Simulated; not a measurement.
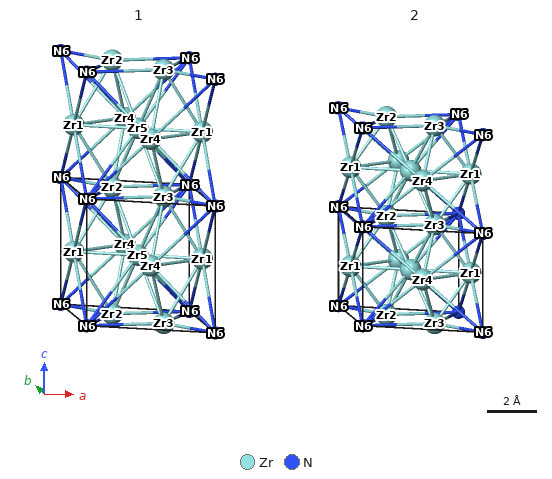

Two geometries of solid Zr5N (a generated structure, set up in P6/mmm) (coarse preliminary run), drawn at one scale. One is the start of a relaxation, the other its converged end. Style: ball-and-stick. Shown: the cell of the calculation, repeated 1 × 1 × 2 with one cell outlined, slightly off an axis.

The calculation used DFT PBE, scalar-relativistic, plane waves, PAW. (plane-wave cutoff 420 eV; k-point mesh 6 × 6 × 4; occupations gaussian; smearing width 0.1 eV; no spin polarisation; cell and atoms relaxed; force threshold 0.04 eV/Å; at most 70 steps)

Which one is relaxed?

Structure 1 is the relaxed one. No atom moves by more than 0.005 Å relative to the cell. Cell: a = b 5.209 → 5.575 Å (+7.0 %), c 4.110 → 5.269 Å (+28.2 %). Volume +46.8 %. Among the contacts that change: Zr1–Zr2 2.546 → 3.087 Å, Zr1–N6 3.318 → 3.835 Å, Zr2–N6 3.007 → 3.219 Å, Zr2–Zr3 3.007 → 3.219 Å. Among the angles between lasting bonds that change: Zr1–Zr3–Zr1 107.6° → 117.2°, Zr1–Zr3–Zr4 145.7° → 149.8°. The space group stays P6/mmm (No. 191). Over 8 accepted moves (10 points after the start) the energy falls by 939 meV per atom. All forces vanish by symmetry, so only the cell relaxes. Pressure: 50.12 GPa at the start and −0.16 GPa at the end. At 2 points the geometry stayed and the basis and grid were re-selected for the new cell (energy shift of 28.8 meV per atom at most each time). The run took 61 s on 1 thread of Intel(R) Xeon(R) Platinum 8375C CPU @ 2.90GHz (Ice Lake), with other jobs on the host, peak memory 0.51 GiB.

Limits of the set-up: the k-point mesh may be coarse for a cell with partly filled bands.
